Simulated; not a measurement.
## Geometry relaxation, with input and output: C4H12Si

C4H12Si, SMILES C[Si](C)(C)C, computed with B3LYP/def2-SVP, RKS.

The geometry comes from this level: PBE0-D4/def2-TZVP. Figures and captions count atoms from 1; the log counts them from 0 in places.

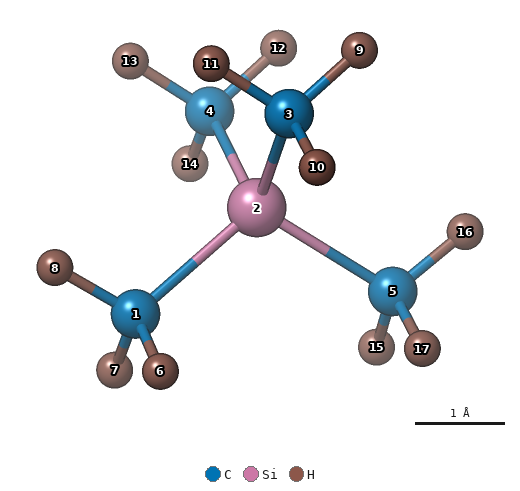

Fig. 1: The input geometry (ball-and-stick view, seen at a tilt; atoms are numbered from 1 in the order of the input).

**The input**
```yaml
crystal:
  periodic: [false, false, false]
  atoms:
    - {symbol: C, position_ang: [-0.369270, 0.858680, -1.626320]}
    - {symbol: Si, position_ang: [-0.000040, 0.000030, 0.000050]}
    - {symbol: C, position_ang: [1.621840, 0.640630, 0.691330]}
    - {symbol: C, position_ang: [0.128820, -1.849550, -0.284830]}
    - {symbol: C, position_ang: [-1.381400, 0.350260, 1.219860]}
    - {symbol: H, position_ang: [-0.449460, 1.940930, -1.492250]}
    - {symbol: H, position_ang: [-1.311550, 0.505580, -2.054230]}
    - {symbol: H, position_ang: [0.420030, 0.671710, -2.359630]}
    - {symbol: H, position_ang: [1.865720, 0.155310, 1.640370]}
    - {symbol: H, position_ang: [1.576460, 1.718340, 0.870620]}
    - {symbol: H, position_ang: [2.447590, 0.452770, -0.000420]}
    - {symbol: H, position_ang: [0.343320, -2.378710, 0.647710]}
    - {symbol: H, position_ang: [0.928170, -2.085290, -0.992750]}
    - {symbol: H, position_ang: [-0.803640, -2.252680, -0.689400]}
    - {symbol: H, position_ang: [-2.341810, -0.012860, 0.843790]}
    - {symbol: H, position_ang: [-1.193700, -0.138250, 2.179960]}
    - {symbol: H, position_ang: [-1.481050, 1.423130, 1.406160]}
basis:
  gaussian: {orbitals: def2-SVP}
magnetization: {spin_polarized: false}
hamiltonian: {xc: {name: B3LYP}}
relax: {}
```

Hardware: 1 thread of Intel Xeon (Granite Rapids), 32 GiB of memory available, shared host.

Launch command:
```bash
dft run in.yaml --threads 1 --pin off --max-ram 3480MiB --events-out events.jsonl --progress --plain --runs-dir runs
```

**The program's output**
```
The last accepted step is kept in runs//last_step.txt (removed where the run ends without a failure and the disk answers)
Functional definition: B3LYP
  name "B3LYP"
  parameter a0 = 0.2
  parameter ax = 0.72
  parameter ac = 0.81
  exchange = (1 - a0 - ax)*slater_x + ax*b88_x + a0*exact_x
  correlation = (1 - ac)*vwn_rpa_c + ac*lyp_c
1487 factors; integrals over basis functions are off by at most 3.8e-4 eV
mean field evaluation 1: about -12201.3417 eV, gradient 8.3e1 eV
mean field evaluation 2: about -12195.7488 eV, gradient 9.0e1 eV
mean field evaluation 4: about -12217.9454 eV, gradient 2.0e0 eV
mean field evaluation 8: about -12217.9583 eV, gradient 6.7e-3 eV
mean field -12217.95829208 eV, -449.0016856044 hartree, gradient 1.0e-5 eV, S^2 0.000000; 0 other end points of the search recorded, 0 dependent functions left out
the calculation of the forces begins
reference -12217.95855646 eV, -449.0016953201 hartree; 25, 25 occupied and 109, 109 virtual orbitals, 1487 factors
relax step   1: F+E_penalty+E_count = -12217.95829208 eV  Δ(F+E_penalty+E_count) = +0.000e0 eV  max|allowed force component| = 3.199e-1 eV/Å  Δτ_max = 0.0000 Å  (24 SCF iters, accepted)
these checks for a lower state are left out or cut short: starts, cluster_reference, orbital_swaps, neighbouring_geometries, increment
1487 factors; integrals over basis functions are off by at most 3.9e-4 eV
mean field evaluation 16: about -12217.9844 eV, gradient 2.4e-3 eV
mean field -12217.98604178 eV, -449.0027053870 hartree, gradient 5.6e-5 eV, S^2 0.000000; 0 other end points of the search recorded, 0 dependent functions left out
the calculation of the forces begins
reference -12217.98630731 eV, -449.0027151450 hartree; 25, 25 occupied and 109, 109 virtual orbitals, 1487 factors
relax step   2: F+E_penalty+E_count = -12217.98604178 eV  Δ(F+E_penalty+E_count) = -2.775e-2 eV  max|allowed force component| = 8.616e-2 eV/Å  Δτ_max = 0.0163 Å  (24 SCF iters, accepted)
these checks for a lower state are left out or cut short: starts, cluster_reference, orbital_swaps, neighbouring_geometries, increment
1487 factors; integrals over basis functions are off by at most 3.9e-4 eV
mean field -12217.98947225 eV, -449.0028314544 hartree, gradient 5.5e-5 eV, S^2 0.000000; 0 other end points of the search recorded, 0 dependent functions left out
the calculation of the forces begins
reference -12217.98973849 eV, -449.0028412386 hartree; 25, 25 occupied and 109, 109 virtual orbitals, 1487 factors
relax step   3: F+E_penalty+E_count = -12217.98947225 eV  Δ(F+E_penalty+E_count) = -3.430e-3 eV  max|allowed force component| = 1.342e-2 eV/Å  Δτ_max = 0.0090 Å  (23 SCF iters, accepted)
these checks for a lower state are left out or cut short: starts, cluster_reference, orbital_swaps, neighbouring_geometries, increment
1487 factors; integrals over basis functions are off by at most 3.9e-4 eV
mean field -12217.98948802 eV, -449.0028320339 hartree, gradient 1.4e-5 eV, S^2 0.000000; 0 other end points of the search recorded, 0 dependent functions left out
the calculation of the forces begins
reference -12217.98975427 eV, -449.0028418184 hartree; 25, 25 occupied and 109, 109 virtual orbitals, 1487 factors
relax step   4: F+E_penalty+E_count = -12217.98948802 eV  Δ(F+E_penalty+E_count) = -1.577e-5 eV  max|allowed force component| = 3.904e-3 eV/Å  Δτ_max = 0.0004 Å  (18 SCF iters, accepted)
1487 factors; integrals over basis functions are off by at most 3.9e-4 eV
mean field evaluation 32: about -12195.8383 eV, gradient 9.0e1 eV
```

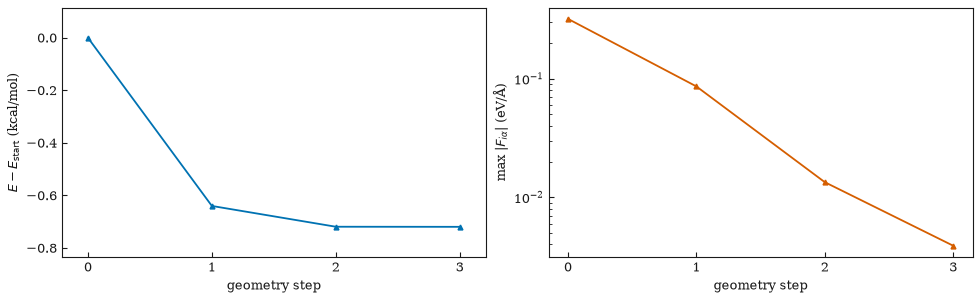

Fig. 2: Progress of the relaxation, step by step (the first geometry is step 0 here and step 1 in the log).

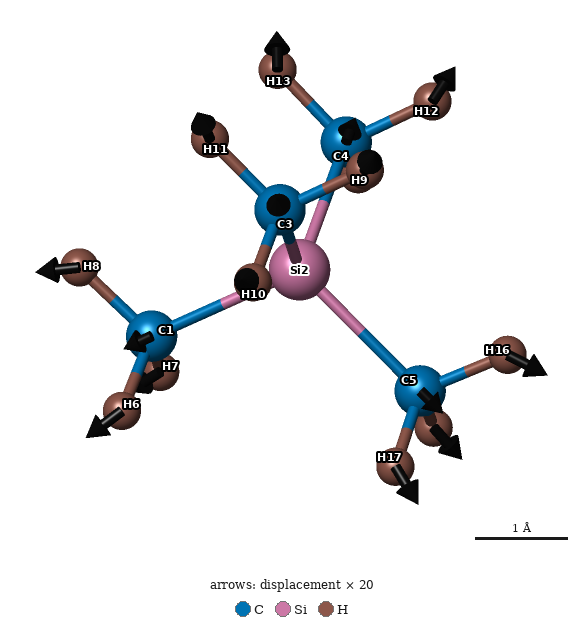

Fig. 3: The starting structure with the displacements as black arrows, magnified 20 times (ball-and-stick view, seen at a tilt). The two geometries are laid on each other by the best rigid fit. Over 3 geometry steps the energy falls by 0.72 kcal/mol. Largest force component: 0.32 eV/Å at the start, 0.0039 eV/Å at the end. The largest moves after the best rigid fit, 0.025 Å, are those of 12 atoms (H6, H7, H8, H9 and others). By element the largest moves are H 0.025 Å, C 0.018 Å. Si stays in place. Distances before and after: C1–Si2 1.876 → 1.894 Å, C1–H6 1.093 → 1.103 Å. (Atoms are counted from 1 in the order of the input.)

```
mean field -12217.98948802 eV, -449.0028320339 hartree, gradient 1.4e-5 eV, S^2 0.000000; 1 other end points of the search recorded, 0 dependent functions left out
the calculation of the forces begins
reference -12217.98975427 eV, -449.0028418184 hartree; 25, 25 occupied and 109, 109 virtual orbitals, 1487 factors
Total energy: -12217.98975427 eV, -449.0028418184 hartree
Atom 0 at    -0.372840     0.867147    -1.641807 Å, force    -0.000769     0.001796    -0.003472 eV/Å
Atom 1 at     0.000005    -0.000000    -0.000003 Å, force    -0.000075     0.000047     0.000089 eV/Å
Atom 2 at     1.637415     0.646749     0.697909 Å, force     0.003461     0.001330     0.001461 eV/Å
Atom 3 at     0.130027    -1.867312    -0.287612 Å, force     0.000308    -0.003904    -0.000686 eV/Å
Atom 4 at    -1.394597     0.353425     1.231518 Å, force    -0.002943     0.000743     0.002626 eV/Å
Atom 5 at    -0.454772     1.959005    -1.508767 Å, force     0.000190    -0.000782     0.000743 eV/Å
Atom 6 at    -1.322729     0.512242    -2.075765 Å, force     0.000494    -0.000293     0.000871 eV/Å
Atom 7 at     0.422306     0.680635    -2.383104 Å, force    -0.000081    -0.000301     0.000958 eV/Å
Atom 8 at     1.884620     0.160036     1.656327 Å, force    -0.000849    -0.000098    -0.000612 eV/Å
Atom 9 at     1.594730     1.734129     0.877769 Å, force    -0.000725    -0.000653    -0.000438 eV/Å
Atom 10 at     2.472311     0.456631     0.002662 Å, force    -0.000987    -0.000271    -0.000066 eV/Å
Atom 11 at     0.346919    -2.403295     0.651667 Å, force    -0.000114     0.001058    -0.000181 eV/Å
Atom 12 at     0.935412    -2.107617    -1.001877 Å, force    -0.000324     0.000890     0.000342 eV/Å
Atom 13 at    -0.809704    -2.276378    -0.695210 Å, force     0.000243     0.000992     0.000290 eV/Å
Atom 14 at    -2.364510    -0.011961     0.854253 Å, force     0.000949    -0.000032    -0.000442 eV/Å
Atom 15 at    -1.207484    -0.138525     2.200816 Å, force     0.000562    -0.000009    -0.000877 eV/Å
Atom 16 at    -1.497078     1.435121     1.421245 Å, force     0.000657    -0.000513    -0.000606 eV/Å
Dipole moment:     0.000005    -0.000003    -0.000007 e Å
```

**Trajectory as extended XYZ (Å, eV, eV/Å), 4 frames, from step=1 to step=4**
```
17
Properties=species:S:1:pos:R:3:forces:R:3 step=1 energy=-12217.95829
C    -0.3693    0.8587   -1.6263    0.0079  -0.0178   0.0343
Si    0.0000    0.0000    0.0001    0.0003  -0.0002  -0.0002
C     1.6218    0.6406    0.6913   -0.0343  -0.0137  -0.0145
C     0.1288   -1.8496   -0.2848   -0.0029   0.0392   0.0059
C    -1.3814    0.3503    1.2199    0.0292  -0.0074  -0.0261
H    -0.4495    1.9409   -1.4923   -0.0270   0.3199   0.0214
H    -1.3115    0.5056   -2.0542   -0.2745  -0.0924  -0.1400
H     0.4200    0.6717   -2.3596    0.2227  -0.0446  -0.2274
H     1.8657    0.1553    1.6404    0.0869  -0.1324   0.2798
H     1.5765    1.7183    0.8706    0.0041   0.3165   0.0585
H     2.4476    0.4528   -0.0004    0.2542  -0.0475  -0.1914
H     0.3433   -2.3787    0.6477    0.0631  -0.1717   0.2651
H     0.9282   -2.0853   -0.9928    0.2309  -0.0870  -0.2062
H    -0.8036   -2.2527   -0.6894   -0.2666  -0.1353  -0.1191
H    -2.3418   -0.0129    0.8438   -0.2904  -0.1007  -0.0952
H    -1.1937   -0.1383    2.1800    0.0395  -0.1367   0.2887
H    -1.4810    1.4231    1.4062   -0.0431   0.3116   0.0663
17
Properties=species:S:1:pos:R:3:forces:R:3 step=2 energy=-12217.98604
C    -0.3714    0.8637   -1.6355   -0.0070   0.0163  -0.0311
Si    0.0000    0.0000    0.0000   -0.0001   0.0001   0.0003
C     1.6310    0.6443    0.6952    0.0309   0.0120   0.0132
C     0.1295   -1.8600   -0.2864    0.0025  -0.0351  -0.0058
C    -1.3892    0.3521    1.2267   -0.0263   0.0067   0.0232
H    -0.4527    1.9530   -1.5027   -0.0072   0.0862   0.0064
H    -1.3192    0.5097   -2.0680   -0.0740  -0.0252  -0.0374
H     0.4219    0.6770   -2.3749    0.0603  -0.0122  -0.0611
H     1.8780    0.1576    1.6507    0.0230  -0.0358   0.0755
H     1.5878    1.7289    0.8757    0.0007   0.0854   0.0154
H     2.4636    0.4556    0.0009    0.0683  -0.0131  -0.0518
H     0.3455   -2.3945    0.6509    0.0170  -0.0458   0.0717
H     0.9333   -2.0995   -0.9987    0.0623  -0.0232  -0.0557
H    -0.8080   -2.2678   -0.6934   -0.0721  -0.0360  -0.0320
H    -2.3567   -0.0125    0.8502   -0.0781  -0.0273  -0.0261
H    -1.2023   -0.1386    2.1937    0.0110  -0.0370   0.0777
H    -1.4912    1.4314    1.4157   -0.0113   0.0841   0.0176
17
Properties=species:S:1:pos:R:3:forces:R:3 step=3 energy=-12217.98947
C    -0.3728    0.8670   -1.6415   -0.0027   0.0063  -0.0117
Si    0.0000    0.0000    0.0000    0.0001  -0.0001  -0.0002
C     1.6371    0.6466    0.6978    0.0117   0.0047   0.0050
C     0.1300   -1.8670   -0.2876    0.0009  -0.0134  -0.0020
C    -1.3944    0.3534    1.2313   -0.0099   0.0025   0.0088
H    -0.4547    1.9589   -1.5090    0.0005   0.0003   0.0031
H    -1.3226    0.5124   -2.0758   -0.0009  -0.0021   0.0022
H     0.4221    0.6806   -2.3832    0.0019  -0.0018   0.0018
H     1.8849    0.1600    1.6561   -0.0025  -0.0018   0.0003
H     1.5948    1.7339    0.8781   -0.0029   0.0007  -0.0010
H     2.4723    0.4570    0.0028   -0.0016  -0.0015  -0.0023
H     0.3468   -2.4034    0.6515    0.0001   0.0023   0.0020
H     0.9353   -2.1078   -1.0017    0.0010   0.0030  -0.0006
H    -0.8095   -2.2765   -0.6953   -0.0018   0.0026  -0.0001
H    -2.3645   -0.0119    0.8545    0.0009  -0.0012  -0.0028
H    -1.2077   -0.1383    2.2008    0.0028  -0.0014  -0.0006
H    -1.4973    1.4350    1.4213    0.0023   0.0011  -0.0019
17
Properties=species:S:1:pos:R:3:forces:R:3 step=4 energy=-12217.98949
C    -0.3728    0.8671   -1.6418   -0.0008   0.0018  -0.0035
Si    0.0000    0.0000    0.0000   -0.0001   0.0000   0.0001
C     1.6374    0.6467    0.6979    0.0035   0.0013   0.0015
C     0.1300   -1.8673   -0.2876    0.0003  -0.0039  -0.0007
C    -1.3946    0.3534    1.2315   -0.0029   0.0007   0.0026
H    -0.4548    1.9590   -1.5088    0.0002  -0.0008   0.0007
H    -1.3227    0.5122   -2.0758    0.0005  -0.0003   0.0009
H     0.4223    0.6806   -2.3831   -0.0001  -0.0003   0.0010
H     1.8846    0.1600    1.6563   -0.0008  -0.0001  -0.0006
H     1.5947    1.7341    0.8778   -0.0007  -0.0007  -0.0004
H     2.4723    0.4566    0.0027   -0.0010  -0.0003  -0.0001
H     0.3469   -2.4033    0.6517   -0.0001   0.0011  -0.0002
H     0.9354   -2.1076   -1.0019   -0.0003   0.0009   0.0003
H    -0.8097   -2.2764   -0.6952    0.0002   0.0010   0.0003
H    -2.3645   -0.0120    0.8543    0.0009   0.0000  -0.0004
H    -1.2075   -0.1385    2.2008    0.0006   0.0000  -0.0009
H    -1.4971    1.4351    1.4212    0.0007  -0.0005  -0.0006
```

**Summary**

| quantity | value |
| --- | --- |
| outcome | converged |
| total energy | −449.002842 hartree |
| basis functions | 134 |
| largest force | 0.004 eV/Å |
| SCF solution under orbital rotations | stable |
| dipole moment | 0.00 D |
| wall time | 24 s |
| peak memory | 0.35 GiB |
